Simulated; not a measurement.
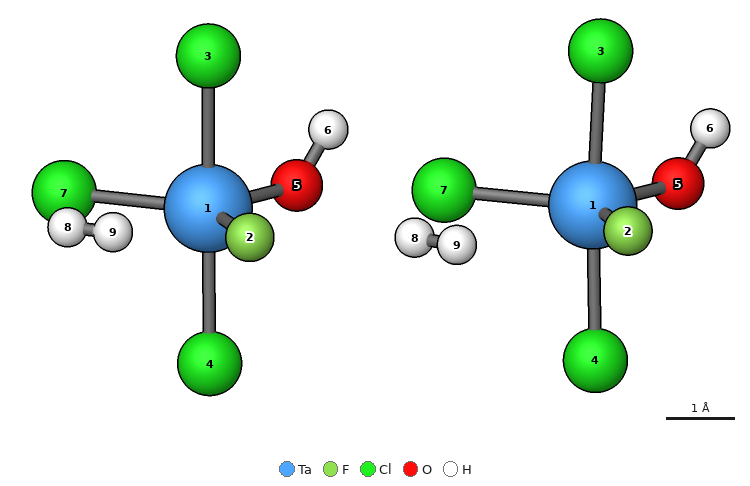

Two geometries of TaH$_{3}$OCl$_{3}$F, drawn at one scale. One is the start of a relaxation, the other its converged end. A ball-and-stick model, seen from a free direction.

All numbers below come from an electronic-structure code, RKS PBE/def2-SVP. Settings: no spin polarisation; force threshold 0.03 eV/Å; at most 50 steps.

**Which one is relaxed?**

The right one is the relaxed one. The run was meant to prepare an end point of a later path (reaction) calculation, from a guessed geometry; whether the relaxed structure still is that end point isn't judged here. Over 8 geometry steps the energy falls by 11.8 kJ/mol. The largest force component goes from 1.6 to 0.02 eV/Å. The atom that moves furthest after the best rigid fit is H9 (0.69 Å). Largest moves by element: H 0.69 Å, Cl 0.33 Å, O 0.20 Å, Ta 0.19 Å, F 0.15 Å. Some distances before and after: Ta1–H9 2.803 → 3.652 Å, Ta1–H8 3.002 → 3.704 Å, H8–H9 0.722 → 0.768 Å, Ta1–F2 1.912 → 1.884 Å. Among the angles between lasting bonds that change: F2–Ta1–Cl7 132.0° → 123.8°, F2–Ta1–O5 116.8° → 121.8°, O5–Ta1–Cl7 111.2° → 114.4°. The run took 16 s on 4 threads of AMD EPYC 7R43 64-Core Processor (Zen 3), on a shared host, peak memory 0.21 GiB.
